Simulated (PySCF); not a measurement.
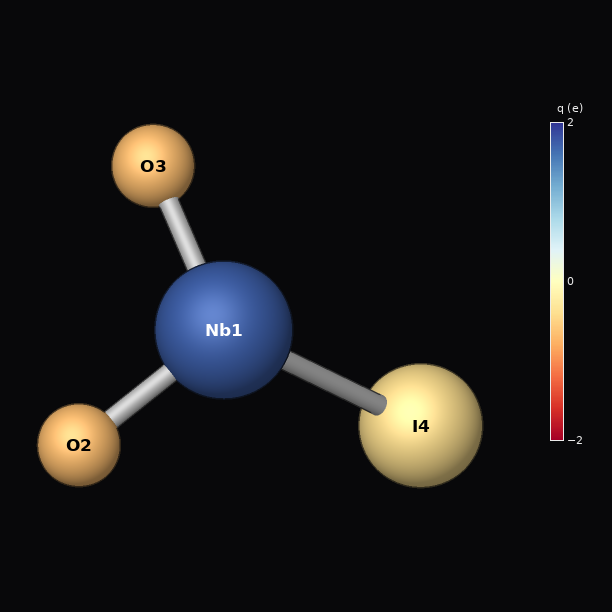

Atoms are coloured by their atomic polar tensor charges. Charge 0, singlet. The computed structure is the end point of a PBE/def2-SVP with core potentials optimisation. Properties computed with RKS-based PBE, Nb def2-SVP with ECP28, O def2-SVP, I def2-SVP with ECP28; scalar-relativistic core potentials; density fitting (PySCF 2.14.0).

List the atomic polar tensor charges.

```json
{"atom": "Nb1", "value (e)": "1.73"}
{"atom": "O2", "value (e)": "−0.66"}
{"atom": "O3", "value (e)": "−0.66"}
{"atom": "I4", "value (e)": "−0.40"}
```

The search tried a few shapes and spins; others may lie lower.

Time and hardware: the PySCF run behind this (4 atoms in its input) took 1.7 min of wall time on 2 threads of Arm Neoverse N1. The host was shared, so the time is rough.
